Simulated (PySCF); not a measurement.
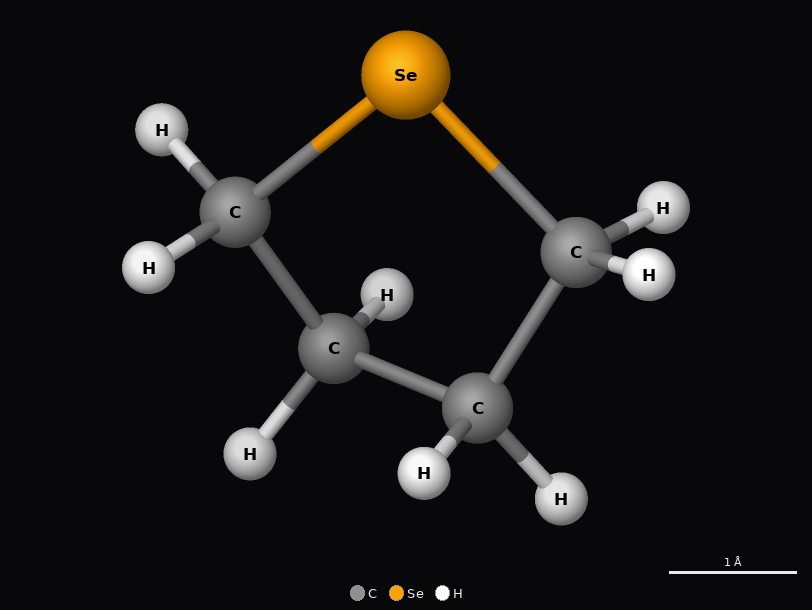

The picture shows a molecular structure as a ball-and-stick model. Every bond is drawn as one stick, whatever its order.

**What is the molecular formula?**

C4H8Se, 13 atoms: 4 carbon, 8 hydrogen and 1 selenium.

**Count the bonded pairs by element.**

8 C–H, 3 C–C, 2 C–Se.

**How many atoms are distinct by symmetry?**

7: 2 C, 2 C, 1 Se, 2 H, 2 H, 2 H, 2 H.

**Does it have rings?**

Independent rings (smallest set): 1 of 5 members.

More results for the same structure follow; atom numbers are the same in all pictures, views and colours differ. The computed structure is the end point of a PBE0-D3(BJ)/def2-SVP optimisation. No frequency run is at hand to confirm it as a minimum.

## NMR shielding

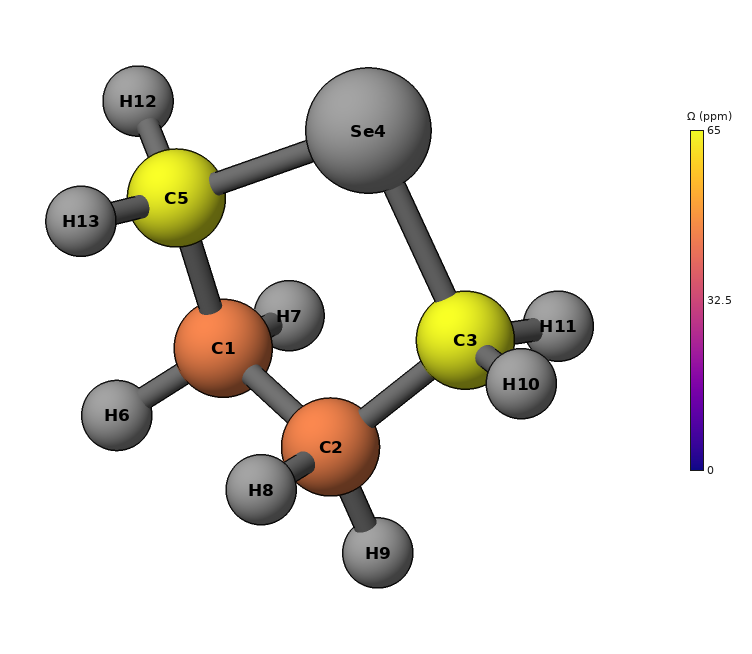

The C atoms are coloured by the span of their shielding tensor. No frequency run is at hand to confirm it as a minimum. Properties computed with GIAO PBE0/pcSseg-1 NMR shielding, non-relativistic, IEF-PCM methanol (PySCF 2.14.0). Principal shieldings σ11 ≤ σ22 ≤ σ33, span Ω = σ33 − σ11, skew κ = 3(σiso − σ22)/Ω.

**Which C atom has the most anisotropic shielding?**

C3, C5, with a span of 65 ppm.

Give the shielding tensors of the C atoms.

| atom | σ11 | σ22 | σ33 | σiso | Ω | κ |
| --- | --- | --- | --- | --- | --- | --- |
| C1, C2 | 122.7 | 158.1 | 168.0 | 149.6 | 45.3 | −0.56 |
| C3, C5 | 111.1 | 165.9 | 175.6 | 150.8 | 64.5 | −0.70 |

Shieldings and span in ppm.

## Excitation

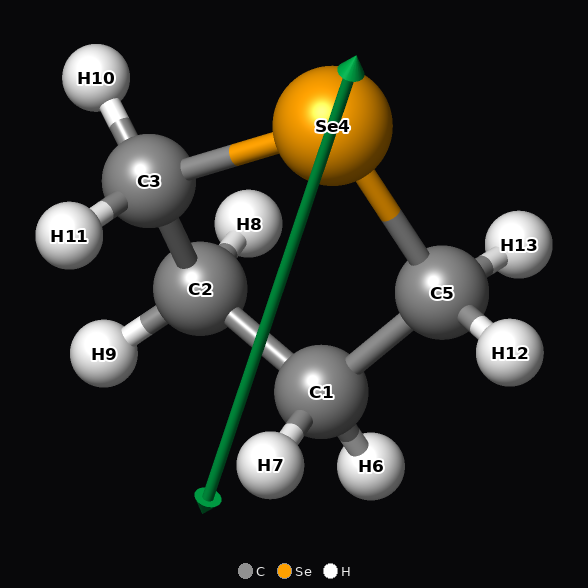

The double arrow shows the direction of the transition dipole to excited singlet state 4 (its length means nothing). No frequency run is at hand to confirm it as a minimum. Level of theory: TDDFT ωB97X-D/def2-SVPD, vertical, gas phase, core orbitals frozen in the response (PySCF 2.14.0).

**How is the transition polarised?**

Close to the long direction C2···Se4.

**Give its energy, strength and character.**

6.37 eV (195 nm), oscillator strength 0.044, mainly HOMO → LUMO+3 (weight 0.98); transition dipole 1.34 D.

## Charges

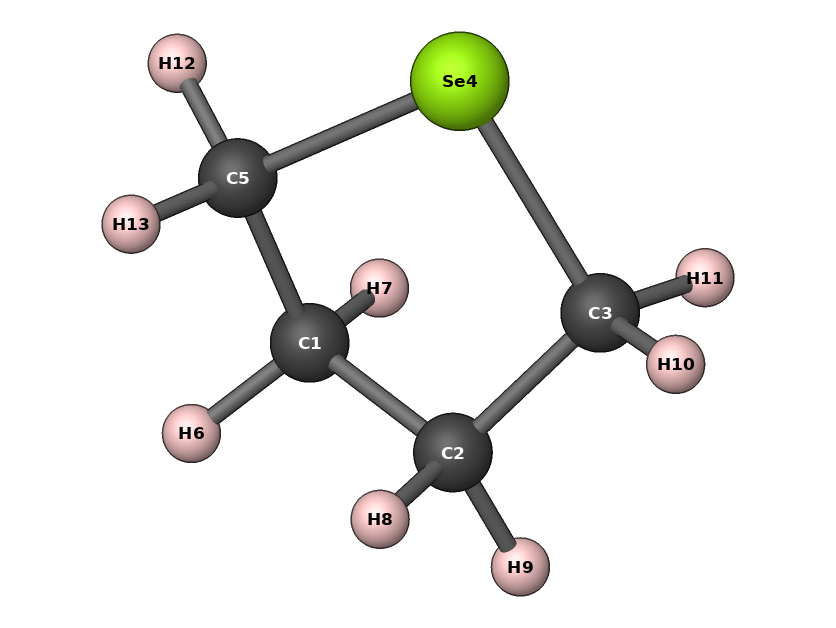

The questions are on Hirshfeld charges. No frequency run is at hand to confirm it as a minimum. Method: PBE0/pcSseg-1 in benzene (IEF-PCM) (PySCF 2.14.0).

**Which atom carries the highest charge (most positive or least negative)?**

H6, H9 (0.05 e).

**And the lowest?**

C3, C5 (−0.09 e).

List the Hirshfeld charges.

```json
{"atom": "C1", "value (e)": "−0.07"}
{"atom": "C2", "value (e)": "−0.07"}
{"atom": "C3", "value (e)": "−0.09"}
{"atom": "Se4", "value (e)": "−0.02"}
{"atom": "C5", "value (e)": "−0.09"}
{"atom": "H6", "value (e)": "0.05"}
{"atom": "H7", "value (e)": "0.04"}
{"atom": "H8", "value (e)": "0.04"}
{"atom": "H9", "value (e)": "0.05"}
{"atom": "H10", "value (e)": "0.04"}
{"atom": "H11", "value (e)": "0.04"}
{"atom": "H12", "value (e)": "0.04"}
{"atom": "H13", "value (e)": "0.04"}
```

Wall times with 13 atoms in the input: PBE0/pcSseg-1 NMR shielding (2 runs), 36 to 42 s each; TDDFT wB97X-D/def2-SVPD, 64 s; PBE0-D3(BJ)/def2-SVP geometry optimisation, 67 s. They ran on one thread (processor not recorded). Each time covers all that its run computed.
